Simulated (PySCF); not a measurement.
## BF: spin–spin coupling calculation

- system: BF (Boron monofluoride)
- method: B3LYP/pcJ-1 indirect spin-spin coupling, non-relativistic, gas phase (PySCF 2.14.0)

The geometry comes from this level: PBE0-D3(BJ)/def2-SVP. Figures and captions count atoms from 1; the log counts them from 0 in places.

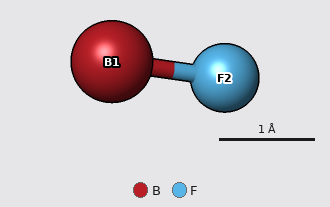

Figure 1. The input geometry (ball-and-stick view, seen at a tilt; atoms are numbered from 1 in the order of the input). Bond lengths as drawn: B–F 1.26 Å.

**Key numbers**

- outcome: converged
- total energy: −124.667335 hartree
- HOMO: −7.75 eV
- LUMO: −1.21 eV
- dipole moment: 0.99 D
- hardware: 1 CPU thread, shared host
- peak memory: 0.26 GiB

**The input**
```
{"job": {"kind": "j", "xc": "B3LYP", "basis": "pcJ-1"}, "charge": 0, "multiplicity": 1}
B      0.634136    -0.007359    -0.003860
F     -0.628616     0.009899    -0.024440
```

The first line tells a small driver script what to run in PySCF; the rest is the geometry in Å.

Launch command:
```bash
OMP_NUM_THREADS=1 python <driver script> task.json out
```

**What the program printed**
```
coarse grid: 2176 points
cycle   1  E = -124.6266347050  dE =  1.096e-01  |g| = 3.991e-01  |ddm| = 1.094e+00
cycle   2  E = -124.5694104006  dE =  5.722e-02  |g| = 7.433e-01  |ddm| = 3.969e-01
cycle   3  E = -124.6503613293  dE = -8.095e-02  |g| = 1.557e-02  |ddm| = 2.725e-01
cycle   4  E = -124.6504083348  dE = -4.701e-05  |g| = 3.770e-03  |ddm| = 1.656e-02
cycle   5  E = -124.6504104134  dE = -2.079e-06  |g| = 3.151e-04  |ddm| = 2.118e-03
final grid: 22816 points
cycle   6  E = -124.6673332423  dE = -6.651e-05  |g| = 3.166e-03  |ddm| = 9.364e-03
cycle   7  E = -124.6673315135  dE =  1.729e-06  |g| = 4.655e-03  |ddm| = 2.812e-03
cycle   8  E = -124.6673344960  dE = -2.983e-06  |g| = 4.175e-04  |ddm| = 1.777e-03
cycle   9  E = -124.6673345204  dE = -2.443e-08  |g| = 6.146e-05  |ddm| = 2.204e-04
cycle  10  E = -124.6673345211  dE = -6.126e-10  |g| = 5.536e-06  |ddm| = 4.660e-05
```

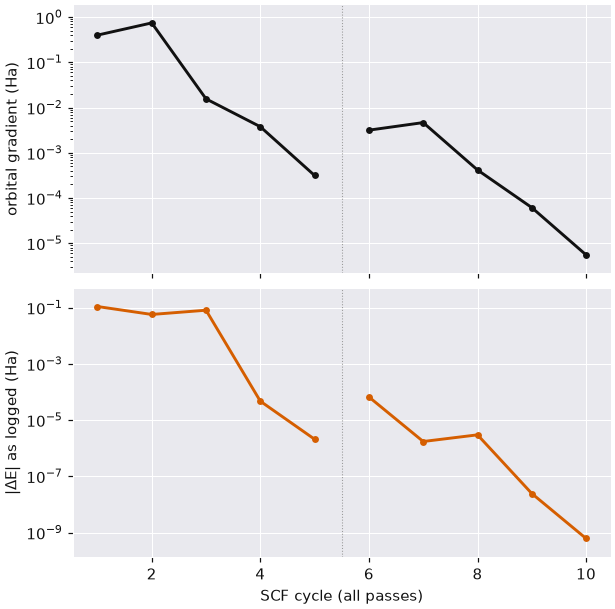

Figure 2. Convergence of the self-consistent field: orbital gradient and size of the energy change against the SCF cycle. The dotted line marks the change from a coarse to the final integration grid. The first 5 cycles use a coarse grid, the final grid takes over at cycle 6, and the field converges after 10 cycles in all.

```
converged SCF energy = -124.6673345211

Indirect spin-spin couplings (Hz)
  i      j    bonds     total        FC       PSO       DSO        SD
  0 B    1 F    1   -394.300  -281.677  -104.483    -0.378    -7.762
```

Timing: the B3LYP/pcJ-1 indirect spin-spin coupling run behind this (2 atoms in its input) took 0.4 s (wall time) on one thread (processor not recorded).
